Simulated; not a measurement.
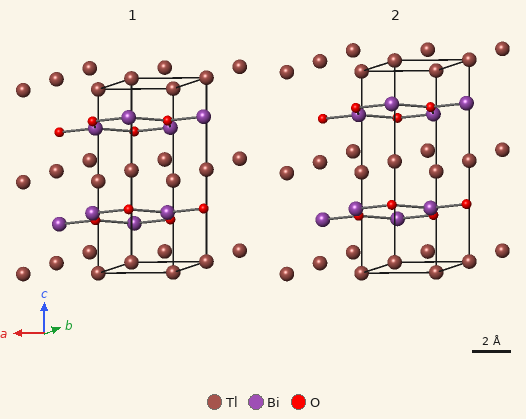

Two geometries of solid TlBiO (built on the KZnP type), drawn at one scale. One is the start of a relaxation, the other its converged end. A ball-and-stick model of the cell of the calculation, repeated 2 × 2 × 1 with one cell outlined, seen from a free direction.

Method: DFT PBE, scalar-relativistic, plane waves, PAW. (plane-wave cutoff 420 eV; k-point mesh 12 × 12 × 4; occupations gaussian; smearing width 0.1 eV; no spin polarisation; cell and atoms relaxed; force threshold 0.01 eV/Å; at most 80 steps)

**Which geometry has the lower energy?**

Structure 2 is the relaxed one. Case: KZnP type (P6_3/mmc, No. 194). After 7 accepted moves (10 points after the start) the energy has fallen by 19.2 meV per atom. All forces vanish by symmetry, so only the cell relaxes. Pressure: 2.41 GPa at the start and 0.00 GPa at the end. The SCF was repeated 3 times at an unchanged geometry on a basis and grid sized afresh for the cell, which shifted the energy by 4.6 meV per atom at most. The atoms keep their places relative to the cell (all moves are under 0.005 Å). The volume changes by +8.9 %, with a = b 4.039 → 4.022 Å (−0.4 %), c 10.015 → 10.996 Å (+9.8 %). Among the contacts that change: Bi–O 2.332 → 2.322 Å. The space group stays P6_3/mmc (No. 194).

Limits of the set-up: layers or molecules are held without a dispersion correction, so their spacing is unreliable.

Time and hardware: the PBE cell relaxation behind this (6 atoms in its input) took 3.5 min (wall time) on one thread of Arm Neoverse V1, with a peak memory of 0.57 GiB. Command: `dft run input.yaml --threads 1 --pin off --max-ram 2560MiB --backend cpu --events-out ev --progress --plain --runs-dir out`. The host was shared, and the program was a development build.
